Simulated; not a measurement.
```xyz
9
charge 0, multiplicity 1
C    -0.3944    0.9235   -0.7058
O     0.8275    0.4304   -0.0516
C     0.6690   -1.0200    0.1363
Al   -0.9263   -0.1516    0.8200
H    -0.4515    0.5658   -1.7361
H    -0.3622    2.0116   -0.6746
H     1.4790   -1.3535    0.7833
H     0.7001   -1.5390   -0.8242
H    -1.5412    0.1326    2.2527
```

Describe the molecule in this file.

The molecule is C₂H₅AlO. This geometry has Cs symmetry. Coordination, clear cases only: 1 O trigonal pyramidal.

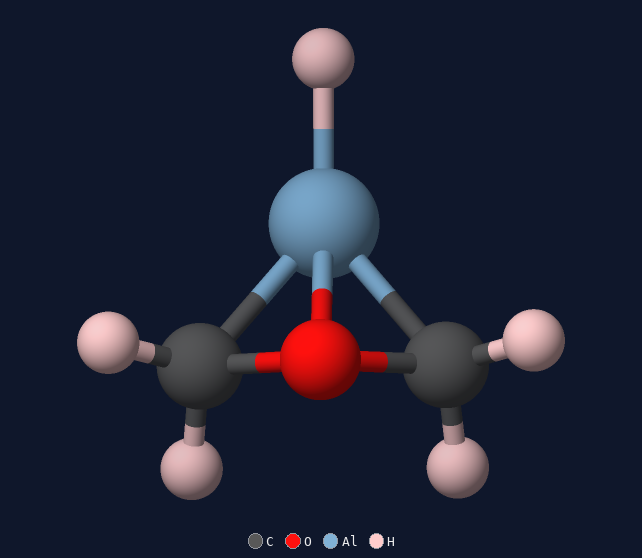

Source: calculation with the program.

Time and hardware: the PBE0-D4/def2-TZVPP run behind this (9 atoms in its input) took 2.9 s of wall time on 2 threads of Arm Neoverse V2. The host was shared, so the time is rough. The program was a development build.
